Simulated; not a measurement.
# Infrared spectrum of NaCl from first principles

A single layer of NaCl with a square cell, 2.9 Å from its lowest to its highest nuclei, with a = 3.876 Å in the plane. The modes were computed with PBEsol by linear response (a plane-wave cutoff of 420 eV and 8 × 8 × 1 k-points). Each line is drawn with a width of 6 cm⁻¹, chosen for the plot; the lines are those of transverse modes.

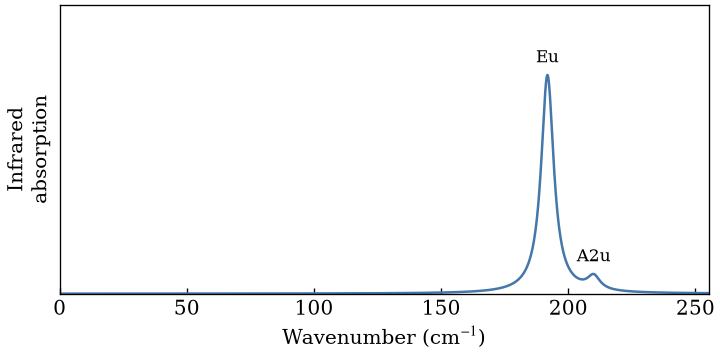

The primitive cell has four atoms, so there are 9 optical modes at the zone centre; they fall on six frequencies. The strongest infrared line is the Eu one at 191.8 cm⁻¹.

| frequency (cm⁻¹) | modes | symmetry | infrared (strongest = 100) |
| --- | --- | --- | --- |
| 65.0 | 2 | Eg | 0 |
| 132.6 | 1 | A1g | 0 |
| 143.8 | 1 | A1g | 0 |
| 191.8 | 2 | Eu | 100 |
| 195.7 | 2 | Eg | 0 |
| 210.0 | 1 | A2u | 6.4 |

Cost of the run (DFPT phonons, PBEsol, NaCl, 4 atoms, k-mesh 8×8×1, cutoff 420 eV): 34 s of wall time on 8 threads of Arm Neoverse V1, shared host.
